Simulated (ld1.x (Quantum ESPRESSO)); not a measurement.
# Zirconium: generating and testing a TM potential

Task: generate the file, and judge it by its errors in other configurations, its logarithmic derivatives, its ghosts and its cutoff.

Program: ld1.x (Quantum ESPRESSO) 7.5. Reference atom: PBEsol, scalar-relativistic, spherical and spin-unpolarised. All values are calculated.

## (1) Starting point

The settings as typed:

```
element                        : zirconium (Zr, Z = 40)
type                           : norm-conserving Troullier–Martins (Kleinman–Bylander form)
frozen core                    : [Ar] 3d10
valence charge                 : 12
reference configuration        : 4s2 4p6 4d2 5s2 5p0
partial waves                  : 4p (bound): rc 1.40 bohr; 4d (bound): rc 2.80 bohr; 4s (bound): rc 1.80 bohr
occupied shells without a wave : 5s
local potential                : the s channel
core correction                : Bessel-smoothed model core inside 0.95 bohr
```

## (2) Generation

The input, Zr.in:

```
 &input
   title='Zr', zed=40., rel=1, dft='PBESOL', iswitch=3,
   config='[Kr] 4d2 5s2 5p0',
   nld=3, rlderiv=3.05, eminld=-6.0, emaxld=5.0, deld=0.02
 /
 &inputp
   pseudotype=2, tm=.true., lloc=0,
   nlcc=.true., new_core_ps=.true., rcore=0.95,
   file_pseudopw='Zr.UPF', file_wfcaegen='ae.wfc', file_wfcncgen='nc.wfc', file_beta='beta', file_chi='chi'
 /
3
4P  2  1   6.00   0.00  1.40  1.40  0.0
4D  3  2   2.00   0.00  2.80  2.80  0.0
4S  1  0   2.00   0.00  1.80  1.80  0.0
 &test
   configts(1)='4s2 4p6 4d2 5s2 5p0'
 /
```

Started as:

```sh
$ ld1.x < Zr.in > Zr.out
```

The output, Zr.out (without the banner and most projector matrices):

```text
     Program LD1 v.7.5
     --------------------------- All-electron run ----------------------------

     Zr
     scalar relativistic calculation

     atomic number is 40.00
     dft =PBESOL   lsd =0 sic =0 latt =0  beta=0.20 tr2=1.0E-14
     Exchange-correlation= PBESOL
                           (   1   4  10   8   0   0   0)
     mesh =1225 r(mesh) = 100.59681 a.u. xmin = -7.00 dx = 0.01250
     1 Ry =  13.60569312 eV, c = 137.03599908

     n l     nl                  e(Ry)          e(Ha)          e(eV)
     1 0     1S 1( 2.00)     -1309.2595      -654.6298    -17813.3831
     2 0     2S 1( 2.00)      -181.4208       -90.7104     -2468.3563
     2 1     2P 1( 6.00)      -161.8179       -80.9090     -2201.6449
     3 0     3S 1( 2.00)       -29.7112       -14.8556      -404.2418
     3 1     3P 1( 6.00)       -23.3268       -11.6634      -317.3773
     4 0     4S 1( 2.00)        -4.0024        -2.0012       -54.4555
     4 1     4P 1( 6.00)        -2.3835        -1.1917       -32.4290
     3 2     3D 1(10.00)       -12.8400        -6.4200      -174.6977
     4 2     4D 1( 2.00)        -0.2654        -0.1327        -3.6116
     5 0     5S 1( 2.00)        -0.3281        -0.1641        -4.4645
     5 1     5P 1( 0.00)        -0.1068        -0.0534        -1.4534

     final scf error:  9.9E-15 reached in  24 iterations

     Etot =   -7192.968336 Ry,   -3596.484168 Ha,  -97865.319830 eV

     Ekin =    7395.350392 Ry,    3697.675196 Ha,  100618.867970 eV
     Encl =  -17324.166849 Ry,   -8662.083424 Ha, -235707.297756 eV
     Eh   =    2959.479937 Ry,    1479.739969 Ha,   40265.775833 eV
     Exc  =    -223.631817 Ry,    -111.815909 Ha,   -3042.665877 eV

     normalization and overlap integrals

     s(1S/1S) =  1.000000  <r> =   0.0371  <r2> =    0.0019  r(max) =   0.0241
     s(2S/2S) =  1.000000  <r> =   0.1627  <r2> =    0.0312  r(max) =   0.1368
     s(2P/2P) =  1.000000  <r> =   0.1418  <r2> =    0.0246  r(max) =   0.1093
     s(3S/3S) =  1.000000  <r> =   0.4588  <r2> =    0.2414  r(max) =   0.4060
     s(3P/3P) =  1.000000  <r> =   0.4624  <r2> =    0.2492  r(max) =   0.4010
     s(4S/4S) =  1.000000  <r> =   1.2127  <r2> =    1.6688  r(max) =   1.0764
     s(4P/4P) =  1.000000  <r> =   1.3690  <r2> =    2.1534  r(max) =   1.1748
     s(3D/3D) =  1.000000  <r> =   0.4527  <r2> =    0.2479  r(max) =   0.3451
     s(4D/4D) =  1.000000  <r> =   2.2978  <r2> =    6.6186  r(max) =   1.6058
     s(5S/5S) =  1.000000  <r> =   3.7097  <r2> =   15.7075  r(max) =   3.1538
     s(5P/5P) =  1.000000  <r> =   5.1028  <r2> =   30.3280  r(max) =   4.1005

     ------------------------ End of All-electron run ------------------------

     --------------------- Generating NC pseudopotential ---------------------

      Generating local pot.: lloc=0, matching radius rcloc =   1.8000

      Computing core charge for nlcc:

       r > 0.96 : true rho core
      Core charge pseudized with two Bessel functions
      Integrated core pseudo-charge :  10.29

      Wfc   4P  rcut= 1.400  Using Troullier-Martins method

      Wfc   4D  rcut= 2.818  Using Troullier-Martins method

     ------------------- End of pseudopotential generation -------------------

     [... the all-electron block is printed once more ...]


     Computing logarithmic derivative in   3.05687
     Computing logarithmic derivative in   3.05687
     Computing the partial wave expansion
       no projector for channel:   0
     R is outside the sphere for l=    1 j= 0.00
     R is outside the sphere for l=    2 j= 0.00

     ---------------------- Testing the pseudopotential ----------------------

     Zr
     scalar relativistic calculation

     atomic number is 40.00   valence charge is 12.00
     dft =PBESOL   lsd =0 sic =0 latt =0  beta=0.20 tr2=1.0E-14
     mesh =1225 r(mesh) = 100.59681 xmin = -7.00 dx = 0.01250

     n l     nl             e AE (Ry)        e PS (Ry)    De AE-PS (Ry)
     1 0     4S   1( 2.00)       -4.00241       -4.00241        0.00000
     2 1     4P   1( 6.00)       -2.38349       -2.38351        0.00003
     3 2     4D   1( 2.00)       -0.26544       -0.26545        0.00000
     2 0     5S   1( 2.00)       -0.32814       -0.37311        0.04497  !
     3 1     5P   1( 0.00)       -0.10682       -0.11425        0.00743  !

     eps = 9.9E-15  iter = 16

     Etot =   -7192.968336 Ry,   -3596.484168 Ha,  -97865.319830 eV
     Etotps =  -116.959496 Ry,     -58.479748 Ha,   -1591.315013 eV

     Ekin =      27.721342 Ry,      13.860671 Ha,     377.168078 eV
     Encl =    -182.548505 Ry,     -91.274252 Ha,   -2483.698936 eV
     Ehrt =      74.724131 Ry,      37.362066 Ha,    1016.673600 eV
     Ecxc =     -35.248359 Ry,     -17.624180 Ha,    -479.578356 eV
     (Ecc =     -21.431779 Ry,     -10.715890 Ha,    -291.594212 eV)
     Epseu=      -1.608106 Ry,      -0.804053 Ha,     -21.879399 eV

     ---------------------- End of pseudopotential test ----------------------
```

Wall time 2.8 s (1 thread, shared host). This counts the later configuration tests of the new file too.

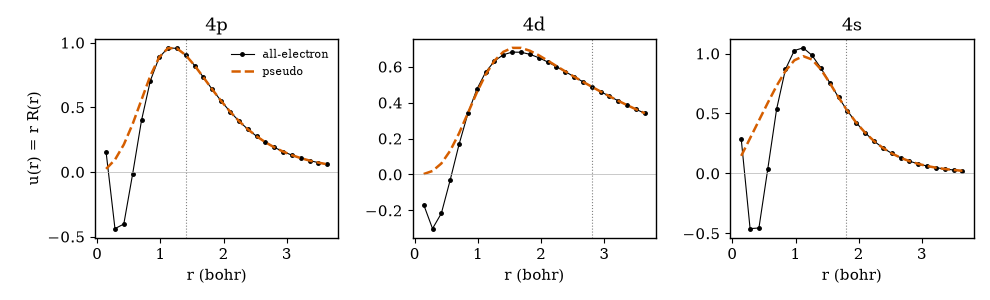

Bound waves of the atom and their pseudo partners (4p, 4d, 4s), with the matching radii dotted. The curves join 26 sampled radii, too few to resolve the innermost nodes.

[end of part 1 of 2]
